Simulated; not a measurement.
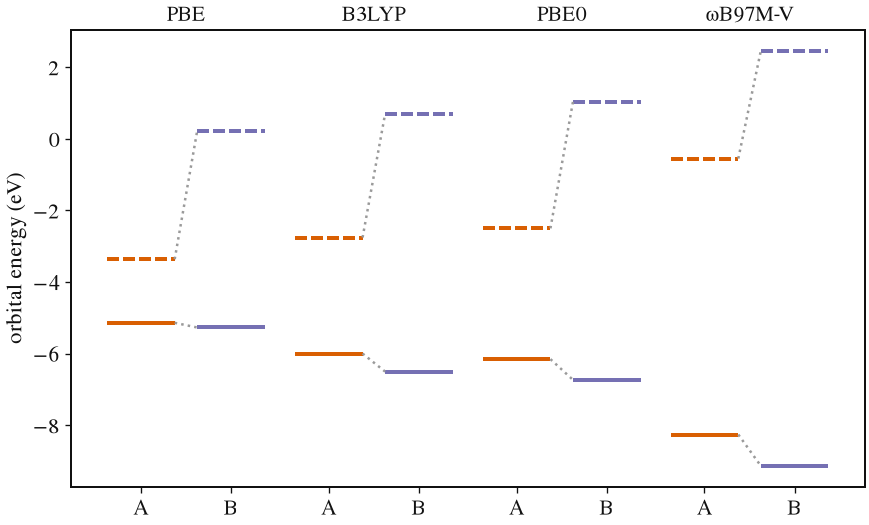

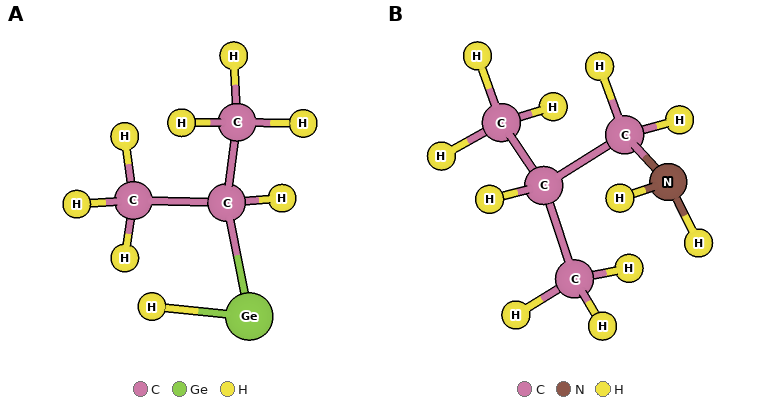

One change: A, C₃H₈Ge (SMILES C[CH](C)[GeH]), becomes B, C₄H₁₁N (SMILES CC(C)CN). GeH on C is replaced by CH₄N (bound through C). HOMO (solid) and LUMO (dashed) computed in def2-TZVPP at PBE0-D4/def2-TZVP geometries, both minima by their frequencies, gas phase. Empty levels above zero depend strongly on the basis.

> What does the change do to HOMO and LUMO?

PBE: the HOMO falls by 0.13 eV, the LUMO rises by 3.59 eV, and the separation goes from 1.78 to 5.50 eV. B3LYP: the HOMO falls by 0.50 eV, the LUMO rises by 3.45 eV, and the separation goes from 3.24 to 7.20 eV. PBE0: the HOMO falls by 0.58 eV, the LUMO rises by 3.54 eV, and the separation goes from 3.65 to 7.77 eV. ωB97M-V: the HOMO falls by 0.88 eV, the LUMO rises by 3.01 eV, and the separation goes from 7.71 to 11.60 eV.

> Do the functionals agree on the effect?

They agree on the direction for both levels; the HOMO shift lies between −0.88 and −0.13 eV and the LUMO shift between 3.01 and 3.59 eV, while the separations themselves differ by up to 6.1 eV between functionals.

Note: one conformer of each flexible molecule.
